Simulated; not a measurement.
**C₃H₉BO₂ (SMILES BOC(C)OC): density, localisation and related maps**

```yaml
atoms:
  - { symbol: B, position_ang: [-0.2904, -2.4012, -0.7337] }
  - { symbol: O, position_ang: [0.2814, -1.2120, -1.0688] }
  - { symbol: C, position_ang: [0.3210, -0.1370, -0.1126] }
  - { symbol: C, position_ang: [1.4431, 0.8140, -0.5274] }
  - { symbol: O, position_ang: [-0.9668, 0.4727, -0.1699] }
  - { symbol: C, position_ang: [-1.2802, 1.2548, 0.9876] }
  - { symbol: H, position_ang: [-0.3423, -3.2272, -1.6052] }
  - { symbol: H, position_ang: [-0.6870, -2.6005, 0.3889] }
  - { symbol: H, position_ang: [0.4880, -0.5531, 0.9036] }
  - { symbol: H, position_ang: [1.4974, 1.6741, 0.1590] }
  - { symbol: H, position_ang: [2.4141, 0.2940, -0.5102] }
  - { symbol: H, position_ang: [1.2503, 1.1812, -1.5471] }
  - { symbol: H, position_ang: [-1.1909, 0.6579, 1.9183] }
  - { symbol: H, position_ang: [-2.3235, 1.5800, 0.8658] }
  - { symbol: H, position_ang: [-0.6362, 2.1514, 1.0811] }
```

Level of theory: RKS BLYP-D4/6-31G* in the program.

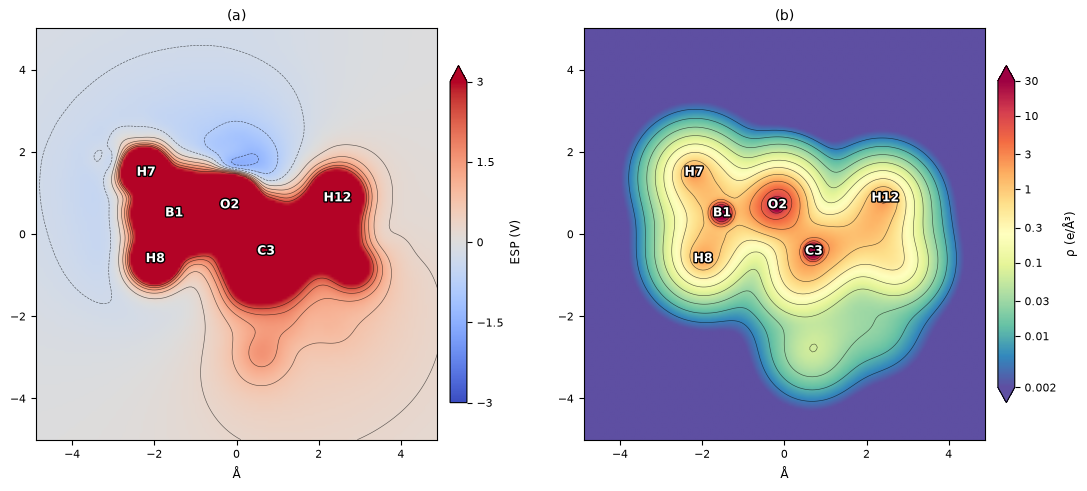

Figure 1. (a) molecular electrostatic potential; (b) total electron density on the plane of atoms B1, O2 and C3.

What does the map show?

Atoms in the plane: B, O, C and H. B–O (1.36 Å): ρ is about 2.1 e/Å³ halfway. C–O (1.44 Å): the density is about 1.9 e/Å³ at the midpoint, with its minimum of 1.7 e/Å³ about 0.5 Å from C. B–H (1.20 Å): ρ at the midpoint is about 1.2 e/Å³. In this plane, outside the dense part of the molecule, the potential is most negative (−1.5 V) near O2.

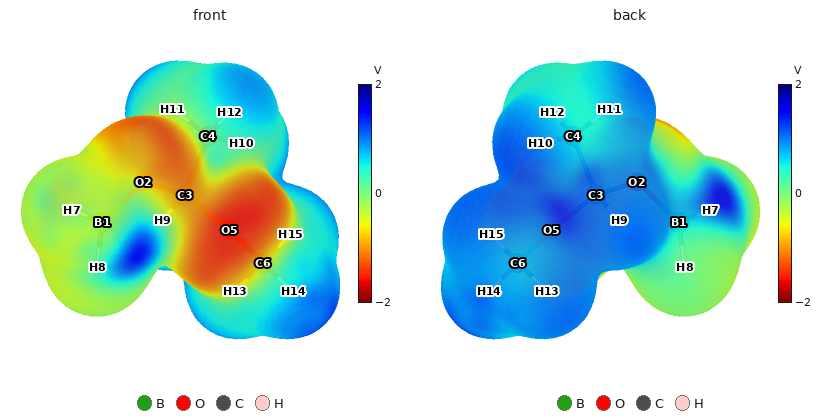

Figure 2. The molecular electrostatic potential painted on the density surface at 0.004 e/bohr³, seen from the front and from behind; the colour scale runs from red (negative) to blue (positive).

Describe the electrostatic potential map.

The most negative region (about −1.5 V, or −35 kcal/mol for a unit charge) lies over O5, the most positive (about +1.4 V, or +32 kcal/mol for a unit charge) over B1. O5 is a likely acceptor of a hydrogen bond.

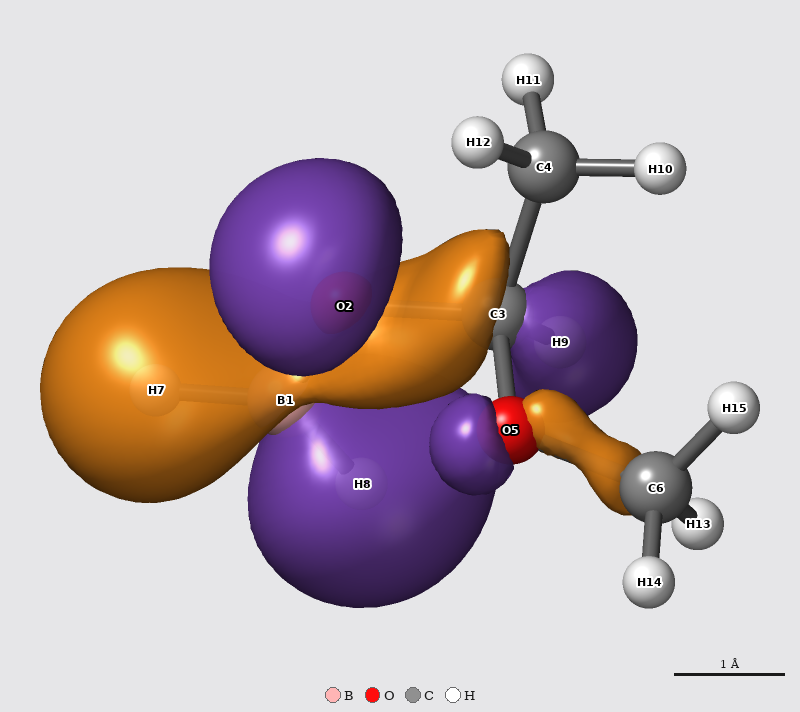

Figure 3. The HOMO−1 at ±0.08 Å⁻³ᐟ² (orange and purple are the two phases), seen at a tilt.

Where does this orbital lie, and at what energy?

By Hirshfeld shares it lies mainly on O2 (about 35 %), B1 (about 20 %), H8 (about 20 %) and H7 (about 15 %). Its energy is −6.77 eV.

Cost: the BLYP-D4/6-31G* relaxation behind this (15 atoms in its input) needed 61 s on 2 threads of Arm Neoverse V2, with a peak memory of 0.16 GiB. The command was `dft run input.yaml --threads 2 --pin off --max-ram 3072MiB --backend cpu --events-out ev --progress --plain --runs-dir out`. The host was shared with other jobs. The program was a development build.
